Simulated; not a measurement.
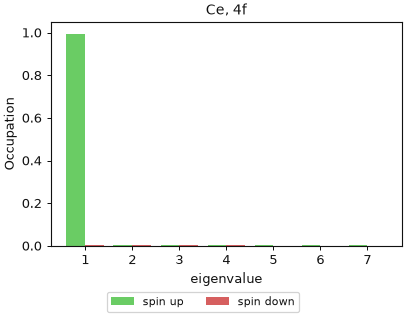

Eigenvalues of the local occupation matrix of the f shell (Löwdin-orthogonalised atomic projectors).

The material is Ce, space group Cmcm (No. 63), 2 atoms in the cell, hcp type.

DFT PBE+U, scalar-relativistic, plane waves, PAW, Ueff = 5 eV on Ce f, spin-polarised, 6×6×4 k mesh, 600 eV cutoff.

Question: What configuration do these occupations show?

Answer: Counting eigenvalues over 0.6 as filled, Ce has 1 filled f state (f¹), 1 up and 0 down; the eigenvalues sum to 1.0.

The run may have settled in a state above the lowest, so this need not be the ground state.

The run behind this (2 atoms in its input, 2 SCF iterations) took 4.6 s of wall time on 4 threads of Arm Neoverse V1. The host was shared, so the time is rough. The program was a development build.
